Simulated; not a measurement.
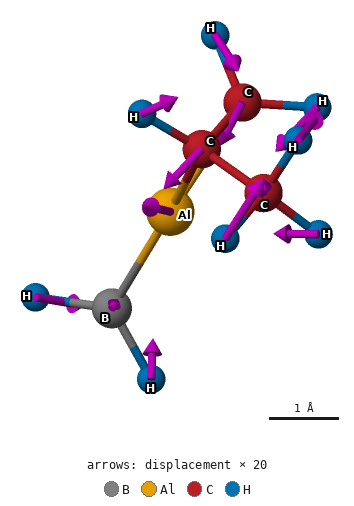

This is a relaxation of C₃H₈AlB. The starting structure is drawn; purple arrows show the displacements, magnified 20 times. The two geometries are superimposed by the best rigid fit.

The picture is a ball-and-stick view, seen from a free direction.

The start comes from PBE-D4/def2-SVP.

All numbers below come from RKS PBE0-D4/def2-TZVP.

The input:
```yaml
crystal:
  periodic: [false, false, false]
  atoms:
    - {symbol: B, position_ang: [-1.301080, 2.774333, -0.306384]}
    - {symbol: Al, position_ang: [-0.518156, 0.989812, 0.282250]}
    - {symbol: C, position_ang: [0.461276, -0.361085, 1.379188]}
    - {symbol: C, position_ang: [-0.113247, -0.986990, 0.133815]}
    - {symbol: C, position_ang: [0.815441, -1.537424, -0.932134]}
    - {symbol: H, position_ang: [-2.425873, 3.099792, 0.031422]}
    - {symbol: H, position_ang: [-0.673797, 3.537259, -1.019533]}
    - {symbol: H, position_ang: [0.016476, -0.626924, 2.356085]}
    - {symbol: H, position_ang: [1.560495, -0.244220, 1.429323]}
    - {symbol: H, position_ang: [-1.016892, -1.605570, 0.303880]}
    - {symbol: H, position_ang: [1.281707, -2.494529, -0.598582]}
    - {symbol: H, position_ang: [0.281120, -1.735225, -1.882843]}
    - {symbol: H, position_ang: [1.652928, -0.843928, -1.161686]}
basis:
  gaussian: {orbitals: def2-TZVP}
hamiltonian: {xc: pbe0, dispersion: d4}
relax: {f_tol: 0.005, max_steps: 150}
```

Command:
```bash
dft run in.yaml --threads 4 --pin off --events-out ev --progress --plain --max-ram 10444MiB
```

Question: What happened in the run?

Answer: After 8 accepted moves (9 points after the start) the energy has fallen by 1.64 kcal/mol. Largest force component: 0.75 eV/Å at the start, 0.005 eV/Å at the end. The line search rejected the trial step at point 3 of the run, counted from 0. The atom that moves furthest after the best rigid fit is H11 (0.069 Å). Largest moves by element: H 0.069 Å, Al 0.051 Å, C 0.041 Å, B 0.011 Å. Among the contacts that change: Al2–C4 2.023 → 1.968 Å, Al2–C3 1.997 → 1.954 Å, B1–H6 1.219 → 1.197 Å, B1–Al2 2.036 → 2.056 Å. Among the angles between lasting bonds that change: B1–Al2–C3 160.1° → 157.2°, Al2–C3–H8 116.8° → 119.3°, Al2–C4–H10 111.8° → 114.3°.

Time and hardware: the PBE0-D4/def2-TZVP relaxation behind this (13 atoms in its input) took 34 s of wall time on 4 threads of Arm Neoverse V2. The host was shared, so the time is rough. The program was a development build.
